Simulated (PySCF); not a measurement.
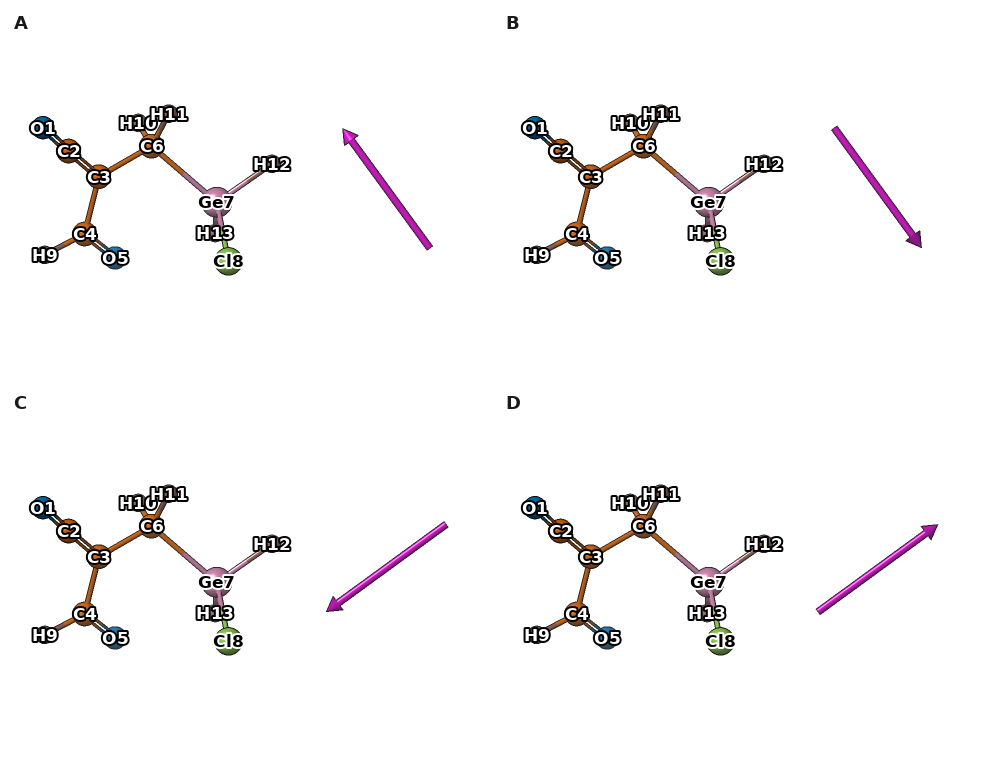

The same molecule four times, each with an arrow. The geometry was computed by an optimisation with GFN2-xTB. No frequency run is at hand to confirm it as a minimum. Properties computed with B3LYP/pcJ-1 (pcSseg-1 on Ge), gas phase (PySCF 2.14.0).

> Which arrow points along the dipole moment, from the negative to the positive end?

A. The dipole moment is 3.10 D; it points from the side of Cl8 to the side of O1 (the outermost atoms at the two ends).

The geometry is semi-empirical. Around Ge such bond lengths and angles can be off by a tenth of an ångström or more and by several degrees, and values that hang on the shape move with them.

Run time: the PySCF run behind this (13 atoms in its input) needed 2.4 min (wall time) on one thread of Arm Neoverse N1, with a peak memory of 1.2 GiB. The host was shared with other jobs.
